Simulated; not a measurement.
# GeH8NSi (SMILES [NH3+][GeH2][SiH3]) (charge +1): what the fields show

```xyz
11

Ge   -0.1832   -0.2941   -0.1823
N     1.3556    0.7481   -1.0203
Si   -1.4206   -1.1992   -2.0233
H     1.9484    1.1776   -0.3010
H     1.9655    0.1518   -1.5901
H     1.0275    1.5077   -1.6266
H    -0.7954    0.8471    0.6364
H     0.6479   -1.2390    0.6918
H    -0.4701   -2.0618   -2.7766
H    -2.5397   -1.9606   -1.4102
H    -1.8778   -0.0338   -2.8279
```

Geometry: PBE0-D3(BJ)/def2-SVP.

Theory: unnamed code, isolated molecule in a Gaussian basis; Kohn-Sham density functional theory, functional PBE0.

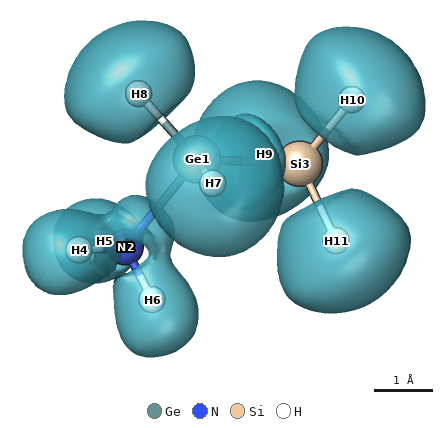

Figure 1. Isosurface of the electron localisation function at 0.75 (cyan), seen at an oblique angle. Only the valence region is drawn (cores and ρ < 0.01 e/Å³ removed).

### Identify the bonds, lone pairs and shells in this picture.

At this value the surface marks out one region between bonded Ge–Si atoms (shared pairs), five regions around hydrogen nuclei and one joined region spread over several atoms (H, N), in which their bonds and any lone pairs are merged. Profiles from the grid: Ge–N (2.04 Å): the ELF peaks at about 0.95 in the valence shell of N, 0.7 Å from its nucleus, and is about 0.50 at the midpoint. Si–Ge (2.40 Å): the ELF peaks at about 0.95 between the atoms (a shared electron pair).

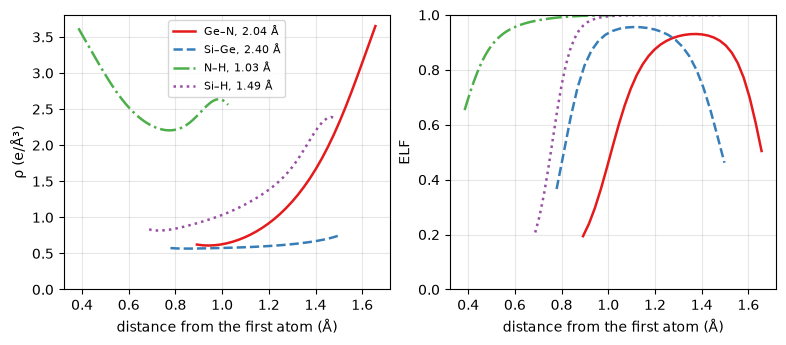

Figure 2. Total electron density and ELF along straight lines between neighbouring atoms. The curves leave out the atomic cores.

### What can be read from the curves?

Ge–N (2.04 Å): ρ at the midpoint is about 0.64 e/Å³; the ELF peaks at about 0.95 in the valence shell of N, 0.7 Å from its nucleus, and is about 0.50 at the midpoint.
Si–Ge (2.40 Å): the density is about 0.6 e/Å³ at the midpoint; the ELF peaks at about 0.95 between the atoms; a covalent bond.
N–H (1.03 Å): ρ is about 2.9 e/Å³ halfway; the ELF climbs to about 1 towards the hydrogen, as it does in any bond to H: a covalent bond by its length.
Si–H (1.49 Å): the density is about 0.82 e/Å³ at the midpoint; the ELF climbs to about 1 towards the hydrogen.

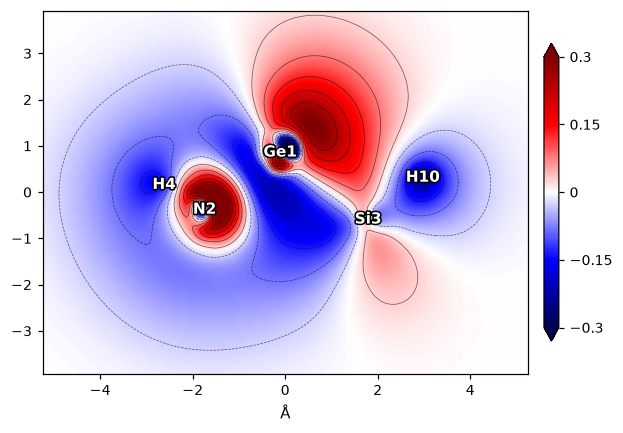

Figure 3. One frontier orbital on the plane of atoms N2, Ge1 and Si3 (values in Å⁻³ᐟ²; the overall sign is arbitrary).

### Which orbital is it: HOMO or LUMO?

The LUMO, at −5.75 eV. Its weight (Hirshfeld) is mainly on Ge1 (40 %), N2 (10 %), Si3 (10 %), H4 (5 %), H5 (5 %) and H6 (5 %).

Run time: the run behind this (11 atoms in its input) needed 17 s of wall time on 2 threads of Intel Xeon at 2.5 GHz (Skylake/Cascade Lake). Launch command: `dft run input.yaml --threads 2 --pin off --max-ram 4350MiB --events-out events.jsonl --progress --plain --runs-dir runs`. The host was shared with other jobs. The program was a development build.
